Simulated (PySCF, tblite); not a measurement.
# GeH₂Br₂: bond homolysis, part 2 of 2

tblite 0.8.0 and PySCF 2.14.0. Atoms count from 0. Earlier steps stand in the parts before.

## Step 12: Geometry optimisation with GFN2-xTB

This step treats GeHBr2 radical, labelled `[Br][GeH][Br]` (the label fixes atoms and charge, not where charge and spin sit).

The job: settings as JSON, then the geometry in Å.

```
{"job": {"kind": "relax", "xc": "GFN2-xTB", "basis": "xTB"}, "charge": 0, "multiplicity": 2}
Br    -1.733500     1.293600    -0.068700
Ge    -0.025100    -0.194200     0.008300
Br     1.962500     0.923500    -0.349600
H     -0.205300    -1.213600    -1.112000
```

Standard output:

```text
step      E/eV     max force
  0    -290.47422    1.689
  1    -290.53955    1.331
  2    -290.64814    0.364
  3    -290.65429    0.191
  4    -290.65626    0.176
  5    -290.65901    0.174
  6    -290.66197    0.195
  7    -290.66432    0.185
  8    -290.66645    0.208
  9    -290.66870    0.171
 10    -290.67013    0.093
 11    -290.67065    0.037
 12    -290.67073    0.027
 13    -290.67076    0.023
 14    -290.67084    0.027
 15    -290.67093    0.036
 16    -290.67102    0.039
 17    -290.67109    0.033
 18    -290.67113    0.021
 19    -290.67115    0.010
```

Relaxation path:

| step | energy from step 0 (eV) | largest force (eV/Å) |
| --- | --- | --- |
| 0 | 0.0000 | 1.6886 |
| 1 | -0.0653 | 1.3314 |
| 2 | -0.1739 | 0.3644 |
| 3 | -0.1801 | 0.1908 |
| 4 | -0.1820 | 0.1763 |
| 5 | -0.1848 | 0.1736 |
| 6 | -0.1877 | 0.1952 |
| 7 | -0.1901 | 0.1853 |
| 8 | -0.1922 | 0.2079 |
| 9 | -0.1945 | 0.1709 |
| 10 | -0.1959 | 0.0931 |
| 11 | -0.1964 | 0.0372 |
| 12 | -0.1965 | 0.0270 |
| 13 | -0.1965 | 0.0227 |
| 14 | -0.1966 | 0.0273 |
| 15 | -0.1967 | 0.0355 |
| 16 | -0.1968 | 0.0390 |
| 17 | -0.1969 | 0.0330 |
| 18 | -0.1969 | 0.0209 |
| 19 | -0.1969 | 0.0099 |

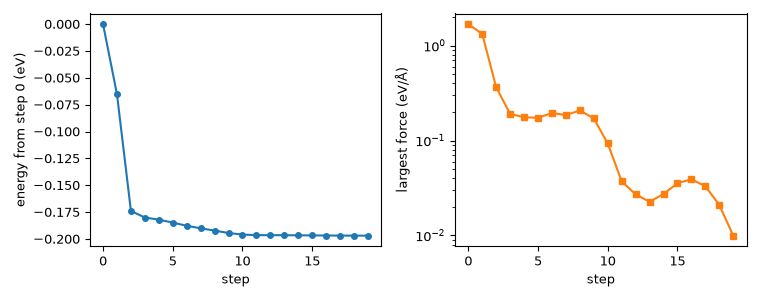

Energy and largest force along the relaxation.

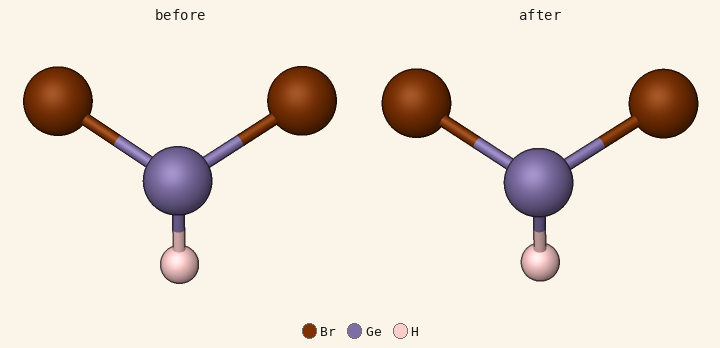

The geometry before (left) and after (right).

Distances of close pairs at the start and the end, largest changes first:

| bond | before (Å) | after (Å) | change (Å) |
| --- | --- | --- | --- |
| Ge1–H3 | 1.525 | 1.636 | +0.111 |
| Br0–Ge1 | 2.267 | 2.365 | +0.098 |
| Ge1–Br2 | 2.308 | 2.366 | +0.058 |

The final coordinates are the input of the step that follows.

## Step 13: Vibrational analysis with GFN2-xTB

The job: settings as JSON, then the geometry in Å.

```
{"job": {"kind": "ir", "xc": "GFN2-xTB", "basis": "xTB"}, "charge": 0, "multiplicity": 2}
Br    -1.767624     1.295841    -0.122011
Ge    -0.005136    -0.251724     0.181771
Br     1.971370     0.908673    -0.405854
H     -0.199987    -1.143504    -1.175933
```

Standard output:

```text
mode    cm-1     km/mol
  1      76.9      4.37
  2     234.4      9.89
  3     241.3      1.85
  4     434.2     27.48
  5     497.0    119.90
  6    1220.8    312.56
ZPE 16.177  H(298)-E 32.149  G(298)-E -69.110 kJ/mol  S 339.62 J/(mol K)
```

Which atoms move in the most intense modes:

| cm⁻¹ | km/mol | atoms |
| --- | --- | --- |
| 77 | 4.4 | Br0 40 %, Br2 40 %, Ge1 20 % |
| 234 | 9.9 | Ge1 48 %, Br2 28 %, Br0 24 % |
| 241 | 1.9 | Ge1 56 %, Br0 23 %, Br2 19 % |
| 434 | 27.5 | H3 96 % |
| 497 | 119.9 | H3 98 % |
| 1221 | 312.6 | H3 98 % |

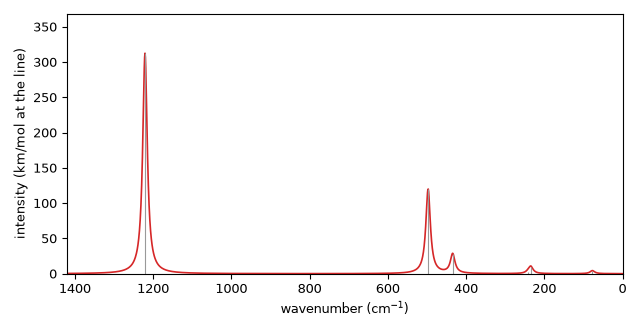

The infrared spectrum from these modes, unscaled. Lines are broadened to a width of 14 cm⁻¹ (Lorentzian).

## Step 14: Optimising the geometry at PBE0-D3(BJ)/def2-SVP

This step treats GeHBr2 radical, labelled `[Br][GeH][Br]` (the label fixes atoms and charge, not where charge and spin sit).

The job: settings as JSON, then the geometry in Å.

```
{"job": {"xc": "PBE0", "basis": "def2-SVP", "d3": "d3bj", "grid": 1, "kind": "geom"}, "charge": 0, "multiplicity": 2}
Br    -1.767624     1.295841    -0.122011
Ge    -0.005136    -0.251724     0.181771
Br     1.971370     0.908673    -0.405854
H     -0.199987    -1.143504    -1.175933
```

Standard output:

```text
step   0  E = -7224.22321046  max force = 0.031774
step   1  E = -7224.22849221  max force = 0.006308
step   2  E = -7224.22889955  max force = 0.001058
step   3  E = -7224.22890014  max force = 0.000672
step   4  E = -7224.22888678  max force = 0.000367
step   5  E = -7224.22889419  max force = 0.000472
step   6  E = -7224.22889060  max force = 0.000358
step   7  E = -7224.22889247  max force = 0.000430
step   8  E = -7224.22889160  max force = 0.000381
step   9  E = -7224.22889115  max force = 0.000364
step  10  E = -7224.22889081  max force = 0.000352
step  11  E = -7224.22889048  max force = 0.000354
step  12  E = -7224.22889014  max force = 0.000355
step  13  E = -7224.22888980  max force = 0.000356
step  14  E = -7224.22888945  max force = 0.000357
step  15  E = -7224.22888910  max force = 0.000359
step  16  E = -7224.22888875  max force = 0.000360
step  17  E = -7224.22888840  max force = 0.000361
step  18  E = -7224.22888805  max force = 0.000361
step  19  E = -7224.22888769  max force = 0.000362
step  20  E = -7224.22888734  max force = 0.000363
step  21  E = -7224.22888698  max force = 0.000364
optimisation converged
```

It took 2.4 min on 1 thread of Arm Neoverse V2, shared host.

Step by step:

| step | energy from step 0 (eV) | largest force component (eV/Å) |
| --- | --- | --- |
| 0 | 0.0000 | 1.6339 |
| 1 | -0.1437 | 0.3244 |
| 2 | -0.1548 | 0.0544 |
| 3 | -0.1548 | 0.0346 |
| 4 | -0.1545 | 0.0189 |
| 5 | -0.1547 | 0.0243 |
| 6 | -0.1546 | 0.0184 |
| 7 | -0.1546 | 0.0221 |
| 8 | -0.1546 | 0.0196 |
| 9 | -0.1546 | 0.0187 |
| 10 | -0.1546 | 0.0181 |
| 11 | -0.1546 | 0.0182 |
| 12 | -0.1546 | 0.0183 |
| 13 | -0.1545 | 0.0183 |
| 14 | -0.1545 | 0.0184 |
| 15 | -0.1545 | 0.0185 |
| 16 | -0.1545 | 0.0185 |
| 17 | -0.1545 | 0.0186 |
| 18 | -0.1545 | 0.0186 |
| 19 | -0.1545 | 0.0186 |
| 20 | -0.1545 | 0.0187 |
| 21 | -0.1545 | 0.0187 |

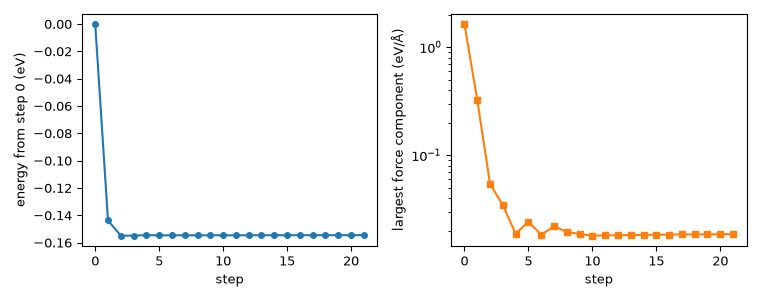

Energy and largest force along the relaxation.

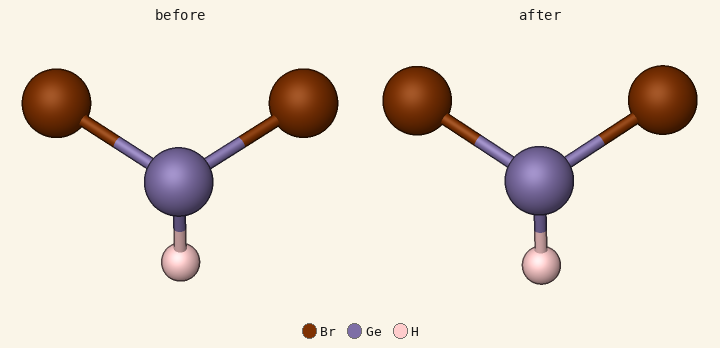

Before and after, at one scale.

Distances of close pairs at the start and the end, largest changes first:

| bond | before (Å) | after (Å) | change (Å) |
| --- | --- | --- | --- |
| Ge1–H3 | 1.636 | 1.559 | -0.077 |
| Ge1–Br2 | 2.366 | 2.310 | -0.056 |
| Br0–Ge1 | 2.365 | 2.312 | -0.054 |

The next job starts from the end point, and lists it.

| at the end point | value |
| --- | --- |
| point group (found at 0.08 Å tolerance) | Cs |
| rotational constants (GHz, main isotopes) | 5.222, 0.909, 0.778 |
| dipole moment (D) | 1.55 |
| ⟨S²⟩ | 0.753 |

## Step 15: Harmonic vibrations (GeHBr₂ radical): PBE0-D3(BJ)/def2-SVP

The job: settings as JSON, then the geometry in Å.

```
{"job": {"xc": "PBE0", "basis": "def2-SVP", "d3": "d3bj", "grid": 2, "kind": "hessian"}, "charge": 0, "multiplicity": 2}
Br    -1.755274     1.305801    -0.065943
Ge    -0.011497    -0.208344     0.032913
Br     1.962569     0.928621    -0.347924
H     -0.197185    -1.216800    -1.141078
```

Standard output:

```text
coarse grid: 24552 points
cycle   1  E = -7224.1832742268  dE = -2.563e+00  |g| = 3.174e-01  |ddm| = 1.587e+00
cycle   2  E = -7224.1311016587  dE =  5.217e-02  |g| = 4.593e-01  |ddm| = 8.832e-01
cycle   3  E = -7224.2282169506  dE = -9.712e-02  |g| = 4.385e-02  |ddm| = 5.410e-01
cycle   4  E = -7224.2288130143  dE = -5.961e-04  |g| = 9.374e-03  |ddm| = 4.681e-02
cycle   5  E = -7224.2288752313  dE = -6.222e-05  |g| = 3.418e-03  |ddm| = 2.354e-02
cycle   6  E = -7224.2288862552  dE = -1.102e-05  |g| = 4.932e-04  |ddm| = 7.910e-03
cycle   7  E = -7224.2288869243  dE = -6.691e-07  |g| = 1.512e-04  |ddm| = 2.634e-03
final grid: 44560 points
cycle   8  E = -7224.2288179961  dE = -9.175e-08  |g| = 1.031e-04  |ddm| = 6.578e-04
cycle   9  E = -7224.2288180025  dE = -6.404e-09  |g| = 1.036e-04  |ddm| = 3.341e-04
cycle  10  E = -7224.2288180102  dE = -7.725e-09  |g| = 2.982e-05  |ddm| = 1.688e-04
cycle  11  E = -7224.2288180111  dE = -9.031e-10  |g| = 1.576e-05  |ddm| = 6.870e-05
cycle  12  E = -7224.2288180115  dE = -3.911e-10  |g| = 3.679e-06  |ddm| = 6.384e-05
cycle  13  E = -7224.2288180115  dE = -4.093e-11  |g| = 1.382e-06  |ddm| = 8.397e-06
converged SCF energy = -7224.2288180115

mode    cm-1
  1      94.0
  2     289.0
  3     318.8
  4     551.6
  5     636.1
  6    2024.7
ZPE 23.412  H(298)-E 38.337  G(298)-E -60.760 kJ/mol  S 332.37 J/(mol K)
```

Run time: 1.9 min. Hardware: 1 thread of Arm Neoverse V2, shared host; peak memory 1.6 GiB.

Zero-point energy 23.41 kJ/mol (xTB gave 16.18).

## Step 16: Single point (GeHBr₂ radical): M06-2X/def2-TZVP

Geometry: PBE0-D3(BJ)/def2-SVP.

The job: settings as JSON, then the geometry in Å.

```
{"job": {"kind": "sp", "xc": "M06-2X", "basis": "def2-TZVP", "grid": 3}, "charge": 0, "multiplicity": 2}
Br    -1.755274     1.305801    -0.065943
Ge    -0.011497    -0.208344     0.032913
Br     1.962569     0.928621    -0.347924
H     -0.197185    -1.216800    -1.141078
```

Standard output:

```text
coarse grid: 24552 points
cycle   1  E = -7225.9965524547  dE = -2.582e+00  |g| = 3.783e-01  |ddm| = 1.562e+00
cycle   2  E = -7225.9951555824  dE =  1.397e-03  |g| = 4.101e-01  |ddm| = 6.945e-01
cycle   3  E = -7226.0503205159  dE = -5.516e-02  |g| = 4.713e-02  |ddm| = 2.980e-01
cycle   4  E = -7226.0509077551  dE = -5.872e-04  |g| = 1.111e-02  |ddm| = 4.407e-02
cycle   5  E = -7226.0510463439  dE = -1.386e-04  |g| = 3.800e-03  |ddm| = 3.175e-02
cycle   6  E = -7226.0510672178  dE = -2.087e-05  |g| = 1.559e-03  |ddm| = 1.203e-02
cycle   7  E = -7226.0510712903  dE = -4.073e-06  |g| = 4.985e-04  |ddm| = 4.871e-03
final grid: 71296 points
cycle   8  E = -7226.0515786038  dE = -4.690e-06  |g| = 5.885e-04  |ddm| = 7.136e-03
cycle   9  E = -7226.0515788520  dE = -2.482e-07  |g| = 5.042e-04  |ddm| = 1.328e-03
cycle  10  E = -7226.0515789439  dE = -9.187e-08  |g| = 1.301e-04  |ddm| = 4.161e-04
cycle  11  E = -7226.0515789710  dE = -2.713e-08  |g| = 5.229e-05  |ddm| = 3.898e-04
cycle  12  E = -7226.0515789751  dE = -4.151e-09  |g| = 1.963e-05  |ddm| = 1.351e-04
converged SCF energy = -7226.0515789751
```

It took 15 s on 1 thread of Arm Neoverse V2, shared host; peak memory 0.63 GiB.

## Step 17: Bond homolysis: M06-2X/def2-TZVP

This step combines the energies above: geometries from PBE0-D3(BJ)/def2-SVP, zero-point and thermal terms from PBE0-D3(BJ)/def2-SVP.

The job: settings as JSON, then the geometry in Å.

```
{"job": {"kind": "bd", "cap": 8, "geom": {"xc": "PBE0", "basis": "def2-SVP", "d3": "d3bj", "grid": 1}, "hess": 1, "level": {"xc": "M06-2X", "basis": "def2-TZVP", "grid": 3}}, "charge": 0, "multiplicity": 1}
Br    -1.749717     1.299717    -0.063427
Ge    -0.014400    -0.202872     0.031303
Br     1.945041     0.931073    -0.352794
H      0.037664    -0.795145     1.442313
H     -0.202769    -1.228178    -1.091401
```

Output (the driver's rows laid out field by field):

```text
homolysis bond by bond, M06-2X/def2-TZVP // PBE0-D3(BJ)/def2-SVP

row 1
  atoms                   0 1
  elements                Br Ge
  length                  2.2974
  fragments               formula Br, charge 0, multiplicity 2, smiles [Br], kept yes, pieces 1; formula BrGeH2, charge 0, multiplicity 2, smiles [GeH2][Br], kept yes, pieces 1, point_group Cs, largest_spin Ge 0.846
  electronic              346.2
  zero_kelvin             338.35
  enthalpy                341.21
  free_energy             298.71

row 2
  atoms                   1 3
  elements                Ge H
  length                  1.5312
  fragments               formula Br2GeH, charge 0, multiplicity 2, smiles [Br][GeH][Br], kept yes, pieces 1, point_group Cs, largest_spin Ge 0.722; formula H, charge 0, multiplicity 2, smiles [H], kept yes, pieces 1
  electronic              337.77
  zero_kelvin             314.2
  enthalpy                319.98
  free_energy             282.86
```

Wall time 7.8 min (1 thread of Arm Neoverse V2, shared host).

Some single points behind these values are not shown above.

Dissociation energies (kJ/mol, gas phase, 298 K for the thermal columns):

| bond | fragments | electronic | enthalpy | free energy |
| --- | --- | --- | --- | --- |
| Br0–Ge1 | [Br] + [GeH2][Br] | 346.2 | 341.2 | 298.7 |
| Ge1–H3 | [Br][GeH][Br] + [H] | 337.8 | 320.0 | 282.9 |

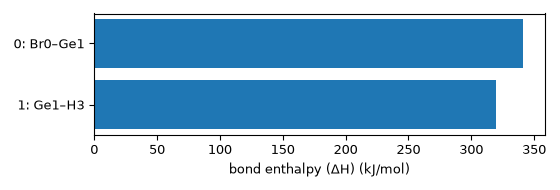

Dissociation energies, as enthalpies.

## Step 18: Single point (GeH₂Br₂): B97-2/cc-pVTZ

Geometry: PBE0-D3(BJ)/def2-SVP.

The job: settings as JSON, then the geometry in Å.

```
{"job": {"kind": "sp", "xc": "B97-2", "basis": "cc-pVTZ", "grid": 4, "scf": {"level_shift": 0.3, "max_cycle": 100}}, "charge": 0, "multiplicity": 1}
Br    -1.749717     1.299717    -0.063427
Ge    -0.014400    -0.202872     0.031303
Br     1.945041     0.931073    -0.352794
H      0.037664    -0.795145     1.442313
H     -0.202769    -1.228178    -1.091401
```

Standard output:

```text
final grid: 121976 points
cycle   1  E = -7228.5405648667  dE = -2.433e+00  |g| = 5.399e-01  |ddm| = 3.578e+00
cycle   2  E = -7228.5941370888  dE = -5.357e-02  |g| = 4.284e-01  |ddm| = 1.140e+00
cycle   3  E = -7228.6185613040  dE = -2.442e-02  |g| = 1.266e-01  |ddm| = 3.539e-01
cycle   4  E = -7228.6234784762  dE = -4.917e-03  |g| = 3.652e-02  |ddm| = 1.381e-01
cycle   5  E = -7228.6238859625  dE = -4.075e-04  |g| = 1.107e-02  |ddm| = 4.746e-02
cycle   6  E = -7228.6239376504  dE = -5.169e-05  |g| = 3.081e-03  |ddm| = 1.691e-02
cycle   7  E = -7228.6239429356  dE = -5.285e-06  |g| = 1.282e-03  |ddm| = 6.224e-03
cycle   8  E = -7228.6239440133  dE = -1.078e-06  |g| = 5.705e-04  |ddm| = 2.969e-03
cycle   9  E = -7228.6239442685  dE = -2.552e-07  |g| = 2.962e-04  |ddm| = 1.505e-03
cycle  10  E = -7228.6239443388  dE = -7.032e-08  |g| = 1.438e-04  |ddm| = 7.673e-04
cycle  11  E = -7228.6239443572  dE = -1.834e-08  |g| = 6.848e-05  |ddm| = 3.955e-04
cycle  12  E = -7228.6239443619  dE = -4.739e-09  |g| = 3.422e-05  |ddm| = 2.044e-04
level shift removed, Fock matrix diagonalised once more
converged SCF energy = -7228.6239443619
```

Wall time 12 s (1 thread of Arm Neoverse V2, shared host); peak memory 0.89 GiB.

## Step 19: Single point (GeH2Br radical): B97-2/cc-pVTZ

Geometry: PBE0-D3(BJ)/def2-SVP.

The job: settings as JSON, then the geometry in Å.

```
{"job": {"kind": "sp", "xc": "B97-2", "basis": "cc-pVTZ", "grid": 4, "scf": {"level_shift": 0.3, "max_cycle": 100}}, "charge": 0, "multiplicity": 2}
Ge    -0.048911    -0.194323     0.021379
Br     1.888656     1.009267    -0.340051
H      0.088273    -0.855722     1.414631
H     -0.141974    -1.244809    -1.112241
```

Standard output:

```text
final grid: 91792 points
cycle   1  E = -4653.6141869918  dE = -1.583e+00  |g| = 2.744e-01  |ddm| = 2.227e+00
cycle   2  E = -4653.6454232614  dE = -3.124e-02  |g| = 2.009e-01  |ddm| = 5.952e-01
cycle   3  E = -4653.6550145742  dE = -9.591e-03  |g| = 5.414e-02  |ddm| = 1.951e-01
cycle   4  E = -4653.6570570289  dE = -2.042e-03  |g| = 1.483e-02  |ddm| = 7.513e-02
cycle   5  E = -4653.6572505555  dE = -1.935e-04  |g| = 5.728e-03  |ddm| = 3.054e-02
cycle   6  E = -4653.6572966020  dE = -4.605e-05  |g| = 2.210e-03  |ddm| = 1.574e-02
cycle   7  E = -4653.6573095251  dE = -1.292e-05  |g| = 1.341e-03  |ddm| = 9.355e-03
cycle   8  E = -4653.6573149077  dE = -5.383e-06  |g| = 8.278e-04  |ddm| = 6.125e-03
cycle   9  E = -4653.6573172612  dE = -2.354e-06  |g| = 5.002e-04  |ddm| = 4.221e-03
cycle  10  E = -4653.6573181896  dE = -9.284e-07  |g| = 3.049e-04  |ddm| = 2.600e-03
cycle  11  E = -4653.6573185470  dE = -3.574e-07  |g| = 1.987e-04  |ddm| = 1.569e-03
cycle  12  E = -4653.6573186885  dE = -1.415e-07  |g| = 1.265e-04  |ddm| = 9.556e-04
cycle  13  E = -4653.6573187429  dE = -5.440e-08  |g| = 7.632e-05  |ddm| = 5.865e-04
cycle  14  E = -4653.6573187633  dE = -2.036e-08  |g| = 4.801e-05  |ddm| = 3.578e-04
cycle  15  E = -4653.6573187711  dE = -7.809e-09  |g| = 2.876e-05  |ddm| = 2.143e-04
level shift removed, Fock matrix diagonalised once more
converged SCF energy = -4653.6573187711
```

Run time: 11 s. Hardware: 1 thread of Arm Neoverse V2, shared host; peak memory 0.65 GiB.

## Step 20: Single point (GeHBr2 radical): B97-2/cc-pVTZ

Geometry: PBE0-D3(BJ)/def2-SVP.

The job: settings as JSON, then the geometry in Å.

```
{"job": {"kind": "sp", "xc": "B97-2", "basis": "cc-pVTZ", "grid": 4, "scf": {"level_shift": 0.3, "max_cycle": 100}}, "charge": 0, "multiplicity": 2}
Br    -1.755274     1.305801    -0.065943
Ge    -0.011497    -0.208344     0.032913
Br     1.962569     0.928621    -0.347924
H     -0.197185    -1.216800    -1.141078
```

Standard output:

```text
final grid: 106272 points
cycle   1  E = -7227.9095099142  dE = -2.425e+00  |g| = 3.600e-01  |ddm| = 2.303e+00
cycle   2  E = -7227.9630677887  dE = -5.356e-02  |g| = 2.838e-01  |ddm| = 8.338e-01
cycle   3  E = -7227.9855482811  dE = -2.248e-02  |g| = 9.065e-02  |ddm| = 2.454e-01
cycle   4  E = -7227.9909167204  dE = -5.368e-03  |g| = 2.883e-02  |ddm| = 1.099e-01
cycle   5  E = -7227.9915457077  dE = -6.290e-04  |g| = 1.030e-02  |ddm| = 4.598e-02
cycle   6  E = -7227.9916846911  dE = -1.390e-04  |g| = 3.781e-03  |ddm| = 2.481e-02
cycle   7  E = -7227.9917210444  dE = -3.635e-05  |g| = 2.297e-03  |ddm| = 1.458e-02
cycle   8  E = -7227.9917370250  dE = -1.598e-05  |g| = 1.451e-03  |ddm| = 1.019e-02
cycle   9  E = -7227.9917442591  dE = -7.234e-06  |g| = 9.182e-04  |ddm| = 7.182e-03
cycle  10  E = -7227.9917472976  dE = -3.039e-06  |g| = 5.674e-04  |ddm| = 4.570e-03
cycle  11  E = -7227.9917485273  dE = -1.230e-06  |g| = 3.694e-04  |ddm| = 2.851e-03
cycle  12  E = -7227.9917490410  dE = -5.137e-07  |g| = 2.446e-04  |ddm| = 1.764e-03
cycle  13  E = -7227.9917492559  dE = -2.149e-07  |g| = 1.577e-04  |ddm| = 1.112e-03
cycle  14  E = -7227.9917493455  dE = -8.960e-08  |g| = 9.781e-05  |ddm| = 7.038e-04
cycle  15  E = -7227.9917493813  dE = -3.574e-08  |g| = 6.468e-05  |ddm| = 4.319e-04
cycle  16  E = -7227.9917493964  dE = -1.507e-08  |g| = 4.172e-05  |ddm| = 2.719e-04
cycle  17  E = -7227.9917494028  dE = -6.467e-09  |g| = 2.700e-05  |ddm| = 1.755e-04
level shift removed, Fock matrix diagonalised once more
converged SCF energy = -7227.9917494028
```

Wall time 23 s (1 thread of Arm Neoverse V2, shared host); peak memory 0.81 GiB.

## Step 21: Single point (H radical): B97-2/cc-pVTZ

Geometry: atom.

The job: settings as JSON, then the geometry in Å.

```
{"job": {"kind": "sp", "xc": "B97-2", "basis": "cc-pVTZ", "grid": 4, "scf": {"level_shift": 0.3, "max_cycle": 100}}, "charge": 0, "multiplicity": 2}
H      0.000000     0.000000     0.000000
```

Standard output:

```text
final grid: 15712 points
cycle   1  E = -0.5025784156  dE = -7.499e-02  |g| = 3.018e-02  |ddm| = 9.308e-01
cycle   2  E = -0.5038581376  dE = -1.280e-03  |g| = 1.069e-02  |ddm| = 1.228e-01
cycle   3  E = -0.5040382533  dE = -1.801e-04  |g| = 3.608e-03  |ddm| = 4.227e-02
cycle   4  E = -0.5040590830  dE = -2.083e-05  |g| = 1.248e-03  |ddm| = 1.314e-02
cycle   5  E = -0.5040615810  dE = -2.498e-06  |g| = 4.248e-04  |ddm| = 4.619e-03
cycle   6  E = -0.5040618705  dE = -2.894e-07  |g| = 1.440e-04  |ddm| = 1.587e-03
cycle   7  E = -0.5040619038  dE = -3.330e-08  |g| = 4.837e-05  |ddm| = 5.419e-04
cycle   8  E = -0.5040619076  dE = -3.771e-09  |g| = 1.591e-05  |ddm| = 1.843e-04
level shift removed, Fock matrix diagonalised once more
converged SCF energy = -0.5040619076
```

Wall time 0.15 s (1 thread of Arm Neoverse V2, shared host).

## Step 22: Summary of results

The summary covers parts 1 to 2.

```
                                      quantity                 value
     strongest single infrared mode (GFN2-xTB)  660 cm⁻¹, 753 km/mol
                  zero-point energy (GFN2-xTB)          9.8 kcal/mol
                                   point group                   C2v
          rotational constants (main isotopes)  5.03, 0.92, 0.78 GHz
bond enthalpy (ΔH), Br0–Ge1 (M06-2X/def2-TZVP)          341.2 kJ/mol
 bond enthalpy (ΔH), Ge1–H3 (M06-2X/def2-TZVP)          320.0 kJ/mol
```

What this shows: No mode is imaginary among the 9: a minimum at this level. The strongest single mode, at 660 cm⁻¹, moves mainly H4 and H3. GFN2-xTB is a fitted tight-binding method: band positions and strengths are rough. Its intensities can rank the bands wrongly. Over 7 steps the energy fell by 0.016 eV; of the close pairs, Ge1–H4 changed most, 1.513 to 1.532 Å (PBE0/def2-SVP). Steps that list no spin-orbit terms leave them out, which matters at and beside the heavy atoms. At M06-2X/def2-TZVP the bond enthalpy (ΔH) runs from 320.0 kJ/mol (Ge1–H3) to 341.2 kJ/mol (Br0–Ge1).
